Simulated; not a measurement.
# Foreign atoms in SiC: formation energies and levels

Foreign atoms in SiC (F4̄3m): Pt on a Si site (Pt_Si); Cu on a Si site (Cu_Si); Li on a Si site (Li_Si); Ta on a Si site (Ta_Si); P on a Si site (P_Si); Ag on a Si site (Ag_Si). All were run with r²SCAN. Each line is the lowest formation energy of one defect, its slope the charge, its dots the transition levels. Chemical potentials are those of the pure elements.

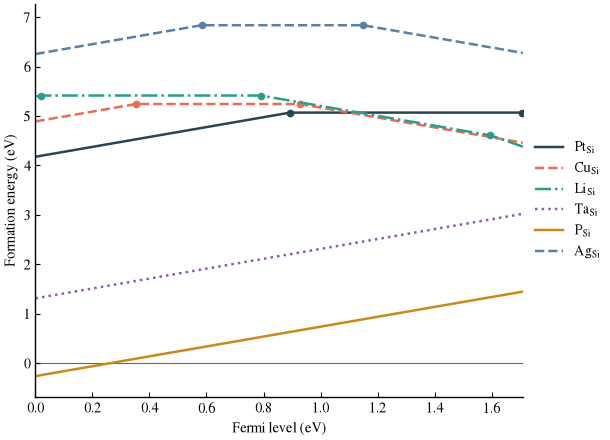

Ta_Si and P_Si are donors for every position of the Fermi level in the gap. Cu_Si and Ag_Si can act either way, depending on the Fermi level.

```
defect  charge states  transition levels above the valence edge (eV)
 Pt_Si       +1 to −1                  +1/0 at 0.89 and 0/−1 at 1.71
 Cu_Si       +1 to −1                  +1/0 at 0.35 and 0/−1 at 0.93
 Li_Si       +1 to −2   +1/0 at 0.02, 0/−1 at 0.79 and −1/−2 at 1.60
 Ta_Si        +1 to 0                            none, +1 throughout
  P_Si        +1 to 0                            none, +1 throughout
 Ag_Si       +1 to −1                  +1/0 at 0.58 and 0/−1 at 1.15
```

Charged states carry finite-size corrections of up to 1.40 eV. Levels within about 0.2 eV of a band edge can't be told from shallow ones in a cell of 54 atoms. The gap is 1.71 eV in r²SCAN, as a rule still less than the measured one. Compounds of the foreign elements can set lower chemical potentials, which raises each defect's energy by an amount of its own and leaves its levels alone; so compare slopes and levels rather than heights.

Unless a measurement is named, the values are calculated.

Measured cost of this study's runs, whether or not they are used above, on shared hosts:

| run | level | formula | atoms | charge | k-mesh | cutoff | hardware | runs | wall time |
| --- | --- | --- | --- | --- | --- | --- | --- | --- | --- |
| relaxation of atoms | r2SCAN, spin-polarised | Si26PtC27; CuSi26C27; Si26AgC27 | 54 | -1 to +1 | 2×2×2 | 500 eV | 4 threads of Arm Neoverse V2 | 9 | 4.5 to 8.9 min each |
| relaxation of atoms | r2SCAN | various | 2 to 54 | -1 to +1 | 2×2×2 to 6×6×6 | 500 eV | 4 threads of Arm Neoverse V2 | 8 | 0.94 s to 4.2 min each |
| SCF and fields at the nuclei, from a saved state | r2SCAN, spin-polarised | Si26PtC27; CuSi26C27; Si26AgC27 | 54 | -1 to +1 | 2×2×2 | 500 eV | 4 threads of Arm Neoverse V2 | 9 | 44 to 51 s each |
| SCF, from a saved state | r2SCAN | Si26PtC27; CuSi26C27; Si26AgC27 | 54 | -1 to +1 | 2×2×2 | 500 eV | 4 threads of Arm Neoverse V2 | 7 | 21 to 33 s each |
| SCF and bands | r2SCAN | SiC | 2 | 0 | 6×6×6 | 500 eV | 4 threads of Arm Neoverse V2 | 3 | 1.6 s each |
| place-levels (post-processing) | r2SCAN | Si26PtC27; CuSi26C27; Si26AgC27 | 54 | 0 | – | – | 4 threads of Arm Neoverse V2 | 3 | 0.32 to 0.45 s each |
| SCF, from a saved state | r2SCAN, spin-polarised | CuSi26C27; Si26AgC27 | 54 | 0 | 2×2×2 | 500 eV | 4 threads of Arm Neoverse V2 | 8 | 89 s to 2 min each |
| relaxation of atoms | r2SCAN, spin-polarised | LiSi26C27 | 54 | -2 to +1 | 2×2×2 | 500 eV | 4 threads of Intel Xeon Platinum 8259CL at 2.50GHz (Skylake/Cascade Lake) | 5 | 5.5 to 10 min each |
| relaxation of atoms | r2SCAN | LiSi26C27; SiC | 2 to 54 | -1 to +1 | 2×2×2 to 6×6×6 | 500 eV | 4 threads of Intel Xeon Platinum 8259CL at 2.50GHz (Skylake/Cascade Lake) | 3 | 2 s to 6.5 min each |
| SCF and fields at the nuclei, from a saved state | r2SCAN, spin-polarised | LiSi26C27 | 54 | -2 to +1 | 2×2×2 | 500 eV | 4 threads of Intel Xeon Platinum 8259CL at 2.50GHz (Skylake/Cascade Lake) | 5 | 47 to 60 s each |
| SCF, from a saved state | r2SCAN, spin-polarised | LiSi26C27 | 54 | 0 | 2×2×2 | 500 eV | 4 threads of Intel Xeon Platinum 8259CL at 2.50GHz (Skylake/Cascade Lake) | 5 | 99 s to 3.5 min each |
| SCF, from a saved state | r2SCAN | LiSi26C27 | 54 | -1 to +1 | 2×2×2 | 500 eV | 4 threads of Intel Xeon Platinum 8259CL at 2.50GHz (Skylake/Cascade Lake) | 2 | 21 to 38 s each |
| SCF and bands | r2SCAN | SiC | 2 | 0 | 6×6×6 | 500 eV | 4 threads of Intel Xeon Platinum 8259CL at 2.50GHz (Skylake/Cascade Lake) | 1 | 2.7 s |
| place-levels (post-processing) | r2SCAN | LiSi26C27 | 54 | 0 | – | – | 4 threads of Intel Xeon Platinum 8259CL at 2.50GHz (Skylake/Cascade Lake) | 1 | 1.4 s |
| relaxation of atoms | r2SCAN | TaSi26C27; SiC; Si26PC27 | 2 to 54 | -1 to +1 | 2×2×2 to 6×6×6 | 500 eV | 4 threads of Arm Neoverse V1 | 6 | 1.1 s to 3.8 min each |
| relaxation of atoms | r2SCAN, spin-polarised | TaSi26C27; Si26PC27 | 54 | -1 to 0 | 2×2×2 | 500 eV | 4 threads of Arm Neoverse V1 | 4 | 5.8 to 7.5 min each |
| SCF, from a saved state | r2SCAN | TaSi26C27; Si26PC27 | 54 | -1 to +1 | 2×2×2 | 500 eV | 4 threads of Arm Neoverse V1 | 4 | 24 to 26 s each |
| SCF, from a saved state | r2SCAN, spin-polarised | TaSi26C27; Si26PC27 | 54 | 0 | 2×2×2 | 500 eV | 4 threads of Arm Neoverse V1 | 6 | 62 s to 3.3 min each |
| SCF and fields at the nuclei, from a saved state | r2SCAN, spin-polarised | TaSi26C27; Si26PC27 | 54 | -1 to 0 | 2×2×2 | 500 eV | 4 threads of Arm Neoverse V1 | 4 | 53 to 57 s each |
| SCF and bands | r2SCAN | SiC | 2 | 0 | 6×6×6 | 500 eV | 4 threads of Arm Neoverse V1 | 2 | 1.8 to 1.9 s each |
| place-levels (post-processing) | r2SCAN | TaSi26C27; Si26PC27 | 54 | 0 | – | – | 4 threads of Arm Neoverse V1 | 2 | 0.41 to 0.43 s each |

Each time is that of one step. Some steps read the files of earlier runs, which need not all be listed here.
